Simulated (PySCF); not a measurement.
# HO2 (hydroperoxy): UCCSD(T)/6-311+G(d,p)

What is the vertical ionisation energy of HO2 (hydroperoxy) at UCCSD(T)/6-311+G**? The job is set up through a Python script.

The results are computed with PySCF 2.14.0.

**1. The system as given**

HO2: 3 atoms, total charge 0, spin state doublet. As SMILES, `[O]O`. The coordinates come from a GFN2-xTB relaxation.

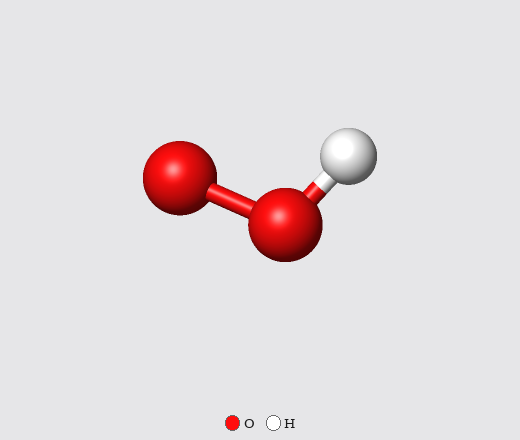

Viewed from a chosen angle; oxygen red, hydrogen white.

**2. A single-point energy at UCCSD(T)/6-311+G(d,p)**

The input, start.xyz:

```xyz
3

O     -0.366460     0.947510    -0.094170
O     -0.239810    -0.346560    -0.168450
H      0.606270    -0.600950     0.262620
```

The input, calc.py:

```python
from pyscf import gto, cc

mol = gto.M(
    atom='start.xyz',
    verbose=4,
    basis='6-311+g**',
    spin=1,
    max_memory=1860,
)

hf = mol.UHF()
hf.conv_tol = 1e-10
hf.kernel()
if not hf.converged:
    hf = hf.newton().run(hf.mo_coeff, hf.mo_occ)

mycc = cc.CCSD(hf, frozen=2)
mycc.kernel()
e_t = mycc.ccsd_t()
energy = mycc.e_tot + e_t
print('E(%s) = %.9f' % ('CCSD(T)', energy))
```

The run is started by

```
OMP_NUM_THREADS=1 python calc.py
```

The log of the run:

```text
PySCF version 2.14.0

[INPUT] num. atoms = 3
[INPUT] num. electrons = 17
[INPUT] charge = 0
[INPUT] spin (= nelec alpha-beta = 2S) = 1
[INPUT] symmetry False subgroup None
[INPUT] Mole.unit = angstrom
[INPUT] Symbol           X                Y                Z      unit          X                Y                Z       unit  Magmom
[INPUT]  1 O     -0.366460000000   0.947510000000  -0.094170000000 AA   -0.692509035608   1.790534400287  -0.177955509150 Bohr   0.0
[INPUT]  2 O     -0.239810000000  -0.346560000000  -0.168450000000 AA   -0.453175221932  -0.654903485729  -0.318324365683 Bohr   0.0
[INPUT]  3 H      0.606270000000  -0.600950000000   0.262620000000 AA    1.145684257540  -1.135630914557   0.496279874833 Bohr   0.0

nuclear repulsion = 32.5829639831539
number of shells = 24
number of NR pGTOs = 78
number of NR cGTOs = 50
basis = 6-311+g**
ecp = {}

******** <class 'pyscf.scf.uhf.UHF'> ********
method = UHF
initial guess = minao
damping factor = 0
level_shift factor = 0
DIIS = <class 'pyscf.scf.diis.CDIIS'>
diis_start_cycle = 1
diis_space = 8
diis_damp = 0
SCF conv_tol = 1e-10
SCF conv_tol_grad = None
SCF max_cycles = 50
direct_scf = True
direct_scf_tol = 1e-13
number electrons alpha = 9  beta = 8
Set gradient conv threshold to 1e-05
init E= -150.166655823099
[... the frontier-level lines of each cycle are left out ...]

[... 58 lines left out ...]
cycle= 16 E= -150.221853457993  delta_E= -3.33e-11  |g|= 1.02e-06  |ddm|= 1.2e-05
Extra cycle  E= -150.221853457995  delta_E= -1.48e-12  |g|= 5.97e-07  |ddm|= 1.37e-06
converged SCF energy = -150.221853457995  <S^2> = 0.76141265  2S+1 = 2.0113803

******** <class 'pyscf.cc.uccsd.UCCSD'> ********
CC2 = 0
CCSD nocc = (np.int64(7), np.int64(6)), nmo = (48, 48)
frozen orbitals 2
max_cycle = 50
direct = 0
conv_tol = 1e-07
conv_tol_normt = 1e-06
diis_space = 6
diis_start_cycle = 0
diis_start_energy_diff = 1e+09
Init t2, MP2 energy = -0.371537950841969
Init E_corr(UCCSD) = -0.371537950842289
cycle = 1  E_corr(UCCSD) = -0.371488087555149  dE = 4.98632871e-05  norm(t1,t2) = 0.0861402
cycle = 2  E_corr(UCCSD) = -0.383497723059506  dE = -0.0120096355  norm(t1,t2) = 0.029567
cycle = 3  E_corr(UCCSD) = -0.384244036832374  dE = -0.000746313773  norm(t1,t2) = 0.0246153
cycle = 4  E_corr(UCCSD) = -0.388567117225466  dE = -0.00432308039  norm(t1,t2) = 0.0165083
cycle = 5  E_corr(UCCSD) = -0.388534348202571  dE = 3.27690229e-05  norm(t1,t2) = 0.00586687
cycle = 6  E_corr(UCCSD) = -0.38832331938405  dE = 0.000211028819  norm(t1,t2) = 0.00150355
cycle = 7  E_corr(UCCSD) = -0.388408595900953  dE = -8.52765169e-05  norm(t1,t2) = 0.00053441
cycle = 8  E_corr(UCCSD) = -0.38840570517598  dE = 2.89072497e-06  norm(t1,t2) = 0.00015162
cycle = 9  E_corr(UCCSD) = -0.388397995703259  dE = 7.70947272e-06  norm(t1,t2) = 6.9922e-05
cycle = 10  E_corr(UCCSD) = -0.388398389596553  dE = -3.93893294e-07  norm(t1,t2) = 2.55393e-05
cycle = 11  E_corr(UCCSD) = -0.388398800801859  dE = -4.11205306e-07  norm(t1,t2) = 9.76639e-06
cycle = 12  E_corr(UCCSD) = -0.388399027275165  dE = -2.26473305e-07  norm(t1,t2) = 4.00881e-06
cycle = 13  E_corr(UCCSD) = -0.388398940525521  dE = 8.6749643e-08  norm(t1,t2) = 2.00672e-06
cycle = 14  E_corr(UCCSD) = -0.388398857705615  dE = 8.28199064e-08  norm(t1,t2) = 8.39386e-07
UCCSD converged
E(UCCSD) = -150.6102523157003  E_corr = -0.3883988577056151
UCCSD(T) correction = -0.0122017210817186
E(CCSD(T)) = -150.622454037
```

It took 7.2 s on 1 thread of Arm Neoverse V2, shared host; peak memory 0.34 GiB.

**3. The singlet cation, same level**

The input, run.py:

```python
from pyscf import gto, cc

mol = gto.M(
    atom='O -0.366460 0.947510 -0.094170; O -0.239810 -0.346560 -0.168450; H 0.606270 -0.600950 0.262620',
    basis='6-311+g**',
    max_memory=1860,
    verbose=3,
    charge=1,
)

calc0 = mol.RHF()
calc0.conv_tol = 1e-10
calc0.kernel()
if not calc0.converged:
    calc0 = calc0.newton().run(calc0.mo_coeff, calc0.mo_occ)

mycc = cc.CCSD(calc0, frozen=2)
mycc.kernel()
e_t = mycc.ccsd_t()
etot = mycc.e_tot + e_t
print('Final energy', etot)
```

The run is started by

```
OMP_NUM_THREADS=1 python run.py
```

The log of the run:

```text
converged SCF energy = -149.751193721872
E(CCSD) = -150.1770864072123  E_corr = -0.4258926853400862
CCSD(T) correction = -0.0232973189945812
Final energy -150.20038372620692
```

Run time: 2 s. Hardware: 1 thread of Arm Neoverse V2, shared host; peak memory 0.15 GiB.

**4. What came out**

At UCCSD(T)/6-311+G**, 2 core orbitals frozen:

| quantity | value |
| --- | --- |
| doublet HO2: total energy | -150.62245 Eh |
| doublet HO2: dipole moment (Hartree–Fock density) | 2.17 D |
| doublet HO2: HOMO energy (Hartree–Fock orbitals) (highest over α and β) | -13.12 eV |
| doublet HO2: LUMO energy (Hartree–Fock orbitals) (lowest over α and β) | 2.79 eV |
| doublet HO2: correlation energy (2 core orbitals frozen) | -400.6 mEh |
| doublet HO2: (T) correction | -12.20 mEh |
| doublet HO2: ⟨S²⟩ of the reference determinant | 0.761 |
| doublet HO2: T1 diagnostic | 0.032 |
| singlet cation: total energy | -150.20038 Eh |
| singlet cation: HOMO energy (Hartree–Fock orbitals) | -25.84 eV |
| singlet cation: LUMO energy (Hartree–Fock orbitals) | -10.69 eV |
| singlet cation: HOMO–LUMO gap (Hartree–Fock orbitals) | 15.14 eV |
| singlet cation: correlation energy (2 core orbitals frozen) | -449.2 mEh |
| singlet cation: (T) correction | -23.30 mEh |
| singlet cation: T1 diagnostic | 0.042 |
| vertical ionisation energy (to the singlet cation) | 11.485 eV |

Removing an electron at fixed nuclei costs 11.49 eV (265 kcal/mol). Only the singlet of the ionised species was computed; a triplet could lie lower. Mulliken charges (doublet HO2) of the mean-field density run from -0.21 on O2 to +0.27 on H3; in a basis this large or diffuse they mean little. The triples (doublet HO2) make up 3.0 % of the correlation energy. The T1 diagnostic (singlet cation) of 0.042 is above the customary mark for such species, so a single reference may not serve. The triples (singlet cation) make up 5.2 % of the correlation energy.
